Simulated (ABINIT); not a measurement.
# Infrared spectrum of Li₃ClO from first principles

Li₃ClO, cubic, space group Pm3̄m (No. 221); a = 3.769 Å. Zone-centre modes computed with LDA in ABINIT, at the computed lattice constants. Each line is drawn with a width of 6 cm⁻¹, chosen for the plot; the lines are those of transverse modes, and the longitudinal ones of polar modes lie higher.

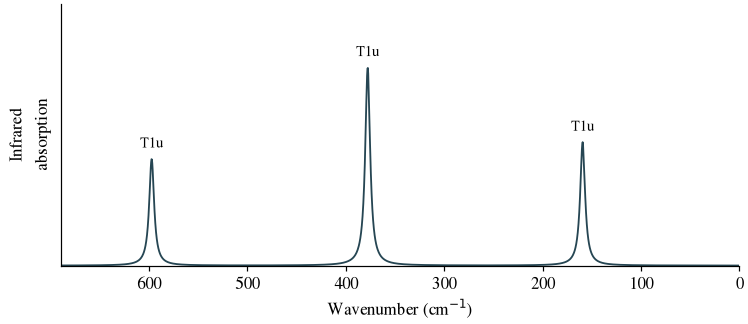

Of the 15 modes at the zone centre three are acoustic. The other 12 lie at four frequencies. The strongest infrared line is the T1u one at 377.7 cm⁻¹. The vibrations raise the dielectric constant from 3.30 (electrons alone) to 15.15.

```
frequency (cm⁻¹)  modes  symmetry  infrared (strongest = 100)
           159.3      3       T1u                          62
           225.1      3       T2u                           0
           377.7      3       T1u                         100
           597.2      3       T1u                          54
```

Wall times in the study that this comes from, which may hold more runs than are used here (ABINIT, LDA, Li3ClO, 5 atoms, k-mesh 6×6×6, cutoff 36 Ha), on shared hosts:

| run | hardware | wall time |
| --- | --- | --- |
| single point | 4 MPI ranks of Arm Neoverse V1 | 11 s |
| zone-centre linear response | 4 MPI ranks of Arm Neoverse V1 | 3.4 min |
| zone-centre analysis | 1 thread of Arm Neoverse V1 | 0.57 s |

Each time is that of one step. Some steps read the files of earlier runs, which need not all be listed here.
